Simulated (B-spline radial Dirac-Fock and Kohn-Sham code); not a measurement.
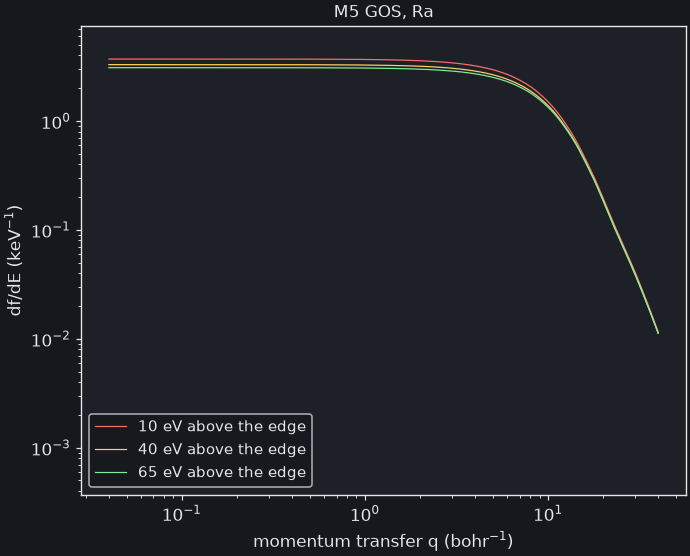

The generalised oscillator strength of one subshell against momentum transfer, at the energies in the key. Species: the radium atom, M5 (3d5/2) edge at 3105.0 eV. Computed with a B-spline radial atomic code: first Born approximation, a Dirac–Hartree–Slater potential with a Latter tail, continuum alone (no white lines).

### Is there a maximum at finite q at 65 eV above the edge?

No marked one: the strength stays within 10 % of its optical limit until it falls off.

### What is the optical limit 65 eV above the edge?

3.09 keV⁻¹.
